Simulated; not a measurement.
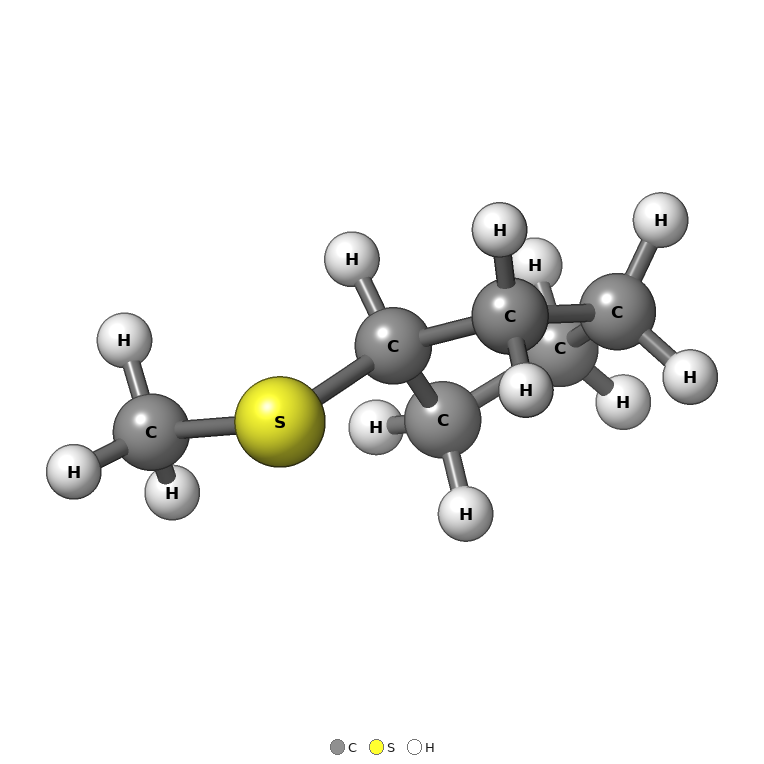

Starting geometry of the run.

Input:

```yaml
crystal:
  periodic: [false, false, false]
  atoms:
    - {symbol: C, position_ang: [1.284219, -2.263084, -1.545326]}
    - {symbol: S, position_ang: [1.244641, -0.474828, -1.714767]}
    - {symbol: C, position_ang: [0.528899, -0.007248, -0.129799]}
    - {symbol: C, position_ang: [0.509830, 1.518590, 0.011154]}
    - {symbol: C, position_ang: [-0.650444, 1.828936, 0.980487]}
    - {symbol: C, position_ang: [-1.320259, 0.478216, 1.280757]}
    - {symbol: C, position_ang: [-0.921132, -0.411007, 0.108707]}
    - {symbol: H, position_ang: [1.772914, -2.656561, -2.437240]}
    - {symbol: H, position_ang: [1.865804, -2.560810, -0.670297]}
    - {symbol: H, position_ang: [0.280712, -2.685973, -1.482349]}
    - {symbol: H, position_ang: [1.155063, -0.440200, 0.659423]}
    - {symbol: H, position_ang: [1.471455, 1.900907, 0.355868]}
    - {symbol: H, position_ang: [0.320737, 1.969385, -0.967556]}
    - {symbol: H, position_ang: [-0.301449, 2.315868, 1.892928]}
    - {symbol: H, position_ang: [-1.360973, 2.513714, 0.512534]}
    - {symbol: H, position_ang: [-2.401855, 0.559951, 1.404997]}
    - {symbol: H, position_ang: [-0.922299, 0.057801, 2.209604]}
    - {symbol: H, position_ang: [-1.510261, -0.167317, -0.781787]}
    - {symbol: H, position_ang: [-1.045613, -1.476342, 0.312663]}
basis:
  gaussian: {orbitals: def2-SVP}
hamiltonian: {xc: {name: revPBE}, dispersion: d3bj}
md: {timestep: 0.5 fs, n_steps: 20, ensemble: nvt_nose_hoover, temperature: 300, initial_velocities: maxwell_boltzmann, seed: 696}
```

It was started with:

```sh
dft run in.yaml --threads 2 --pin off --events-out ev --progress --plain --max-ram 32768MiB --backend cpu
```

What the program printed (its end):

```
mean field -17241.04613769 eV, -633.5967591593 hartree, gradient 2.6e-5 eV, S^2 0.000000; 1 other end points of the search recorded, 0 dependent functions left out
the calculation of the forces begins
reference -17241.04618629 eV, -633.5967609453 hartree; 32, 32 occupied and 130, 130 virtual orbitals, 1849 factors
md step    20: t =    10.00 fs  T =   164.9 K  F+E_penalty+E_count = -17242.30167951 eV  E_kin = 0.362368 eV  conserved = -17241.94022671 eV  (31 SCF iters)
Total energy: -17242.30172811 eV, -633.6429012561 hartree
Atom 0 at     1.351859    -2.280549    -1.547017 Å, force    -0.942604     0.464735    -1.597455 eV/Å
Atom 1 at     1.219406    -0.484785    -1.706195 Å, force     0.477282     0.102548     0.140022 eV/Å
Atom 2 at     0.553052    -0.012001    -0.069518 Å, force    -1.886159     0.695752    -2.480516 eV/Å
Atom 3 at     0.518528     1.544915    -0.025494 Å, force    -0.369383    -0.872187     1.139033 eV/Å
Atom 4 at    -0.634153     1.826744     0.982435 Å, force    -0.645262     0.151310    -0.147592 eV/Å
Atom 5 at    -1.326290     0.476602     1.313057 Å, force     1.412365    -0.689617    -0.589674 eV/Å
Atom 6 at    -0.980113    -0.379177     0.054729 Å, force     1.036803     0.440447     1.068875 eV/Å
Atom 7 at     1.756014    -2.574461    -2.522823 Å, force     0.365649    -0.296216    -0.263710 eV/Å
Atom 8 at     1.966016    -2.662929    -0.770849 Å, force     1.143586    -0.305358     1.327585 eV/Å
Atom 9 at     0.372927    -2.759855    -1.500283 Å, force    -0.634600    -0.202227     0.213268 eV/Å
Atom 10 at     1.100582    -0.524723     0.682701 Å, force     1.004511    -0.394107     1.329993 eV/Å
Atom 11 at     1.411136     2.012472     0.371436 Å, force     0.977301     0.065976     0.038680 eV/Å
Atom 12 at     0.360985     1.954040    -1.038886 Å, force    -0.268902    -0.015591    -0.068268 eV/Å
Atom 13 at    -0.266908     2.293863     1.911330 Å, force     0.014895     0.309285     0.007228 eV/Å
Atom 14 at    -1.369194     2.492524     0.490562 Å, force    -0.086303     0.218725     0.248856 eV/Å
Atom 15 at    -2.364745     0.545247     1.582210 Å, force    -1.203637     0.221637    -0.017204 eV/Å
Atom 16 at    -0.844527    -0.017993     2.195518 Å, force     0.021096     0.199970    -0.207359 eV/Å
Atom 17 at    -1.480300    -0.030965    -0.858808 Å, force    -0.279117     0.116244    -0.203302 eV/Å
Atom 18 at    -1.132033    -1.462983     0.167660 Å, force    -0.137522    -0.211326     0.061538 eV/Å
Dipole moment:    -0.097544    -0.142826     0.252213 e Å
```

Self-consistency was reached.

Time and hardware: the run behind this (19 atoms in its input) took 71 s of wall time on 2 threads of AMD EPYC 7R13. The host was shared, and the program was a development build.
